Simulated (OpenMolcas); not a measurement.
## CH₃F₃Si: excited-state calculation (part 4 of 4)

The same run, continued: CH₃F₃Si, SMILES C[Si](F)(F)F; CASSCF/ANO-S-VDZP (OpenMolcas 26.06). The geometry comes from this level: PBE0-D4/def2-TZVP.

Geometry of the input (Å):
```
C  -0.8053  -0.1827  0.5240
Si 0.7028  0.1415  -0.4564
F  1.9734  -0.5472  0.1792
F  0.5694  -0.4030  -1.9324
F  1.0140  1.6860  -0.5578
H  -1.0022  -1.2552  0.5795
H  -0.6903  0.1999  1.5401
H  -1.6698  0.3037  0.0679
```

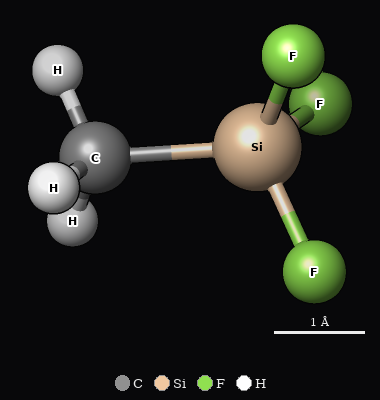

*The structure as given in the input (ball-and-stick view, seen at a tilt).*

### Output, continued
```
      Mulliken population analysis for root number:  3
      -----------------------------------------------

++    Molecular charges:
      ------------------

      Mulliken charges per centre
      ---------------------------

                C1      SI2     F3      F4      F5      H6      H7      H8
      Total    4.7755 12.8048  9.3642  9.3643  9.3642  1.4423  1.4422  1.4425

      N-E      1.2245  1.1952 -0.3642 -0.3643 -0.3642 -0.4423 -0.4422 -0.4425

      Total electronic charge=   50.000000

      Total            charge=   -0.000000
--

      Expectation values of various properties for root number:  3
      -----------------------------------------------------------

++    Molecular properties:
      ---------------------

      Charge (e):
                      =   -0.0000
      Dipole Moment (debye):
      Origin of the operator (angstrom)=    0.7419    0.1499   -0.4818
                   X=  1.8143E+00               Y=  3.9032E-01               Z= -1.1829E+00           Total=  2.2007E+00
      Quadrupole Moment (debye*angstrom):
      Origin of the operator (angstrom)=    0.7419    0.1499   -0.4818
                  XX= -5.3669E+01              XY= -1.0491E-01              XZ=  3.1867E-01              YY= -5.3202E+01
                  YZ=  6.9287E-02              ZZ= -5.3387E+01
      In traceless form (debye*angstrom)
                  XX= -3.7452E-01              XY= -1.5736E-01              XZ=  4.7800E-01              YY=  3.2598E-01
                  YZ=  1.0393E-01              ZZ=  4.8533E-02
--

      LoProp population analysis for root number:  3
      -----------------------------------------------

++    LoProp analysis:
      ----------------

++    Static properties:
      ------------------

      LoProp Charges per center

                   C1       SI2      F3       F4       F5       H6       H7       H8
      Nuclear      6.0000  14.0000   9.0000   9.0000   9.0000   1.0000   1.0000   1.0000
      Electronic  -6.1044 -12.3105  -9.4622  -9.4622  -9.4622  -1.0662  -1.0661  -1.0662

      Total       -0.1044   1.6895  -0.4622  -0.4622  -0.4622  -0.0662  -0.0661  -0.0662
--

      Natural Bond Order analysis for root number:  3

++    Natural Bond Order analysis
      ---------------------------
      Based on LoProp computed density
      -------------------------------------------------------------------------------------
      Atom A       Atom B       Bond Order
      -------------------------------------------------------------------------------------
      NBO located      0.972 non-bonded electrons on atom SI2
      NBO located      0.999 non-bonded electrons on atom SI2
      NBO located      0.999 non-bonded electrons on atom SI2
      NBO located      0.998 non-bonded electrons on atom SI2
      NBO located      0.998 non-bonded electrons on atom SI2
      NBO located      0.999 non-bonded electrons on atom F3
      NBO located      1.003 non-bonded electrons on atom F3
      NBO located      1.003 non-bonded electrons on atom F3
      NBO located      0.967 non-bonded electrons on atom F4
      NBO located      0.999 non-bonded electrons on atom F4
      NBO located      1.001 non-bonded electrons on atom F4
      NBO located      0.958 non-bonded electrons on atom F5
      NBO located      0.999 non-bonded electrons on atom F5
      NBO located      1.001 non-bonded electrons on atom F5
      The remaining   10.056 electrons are to be considered as diffuse
--

--

      Average orbitals are written to the RASORB file
      Natural orbitals for root   1 are written to the RASORB.1 file
      Natural orbitals for root   2 are written to the RASORB.2 file
      Natural orbitals for root   3 are written to the RASORB.3 file
      Spin density orbitals for root   1 are written to the SPDORB.1 file
      Spin density orbitals for root   2 are written to the SPDORB.2 file
      Spin density orbitals for root   3 are written to the SPDORB.3 file

--- Stop Module: rasscf /rc=_RC_ALL_IS_WELL_ ---
           step2.RasOrb.3 step2.rasscf.h5 step2.SpdOrb.1 step2.SpdOrb.2 step2.SpdOrb.3 xmldump
--- Module rasscf spent 4 seconds ---

.##################.
.# Happy landing! #.
.##################.

    Timing: Wall=10.12 User=8.90 System=0.97
```

### Summary

- outcome: converged
- total energy: −627.130848 hartree
- CASSCF energy: −627.130848 hartree
- basis functions: 89
- wall time: 11 s
- peak memory: 0.37 GiB

### Notes

Also noted for this run: an active orbital turned away from the chosen space.

Hardware: one thread of Intel Xeon Platinum 8488C (Sapphire Rapids). The host was shared with other jobs.
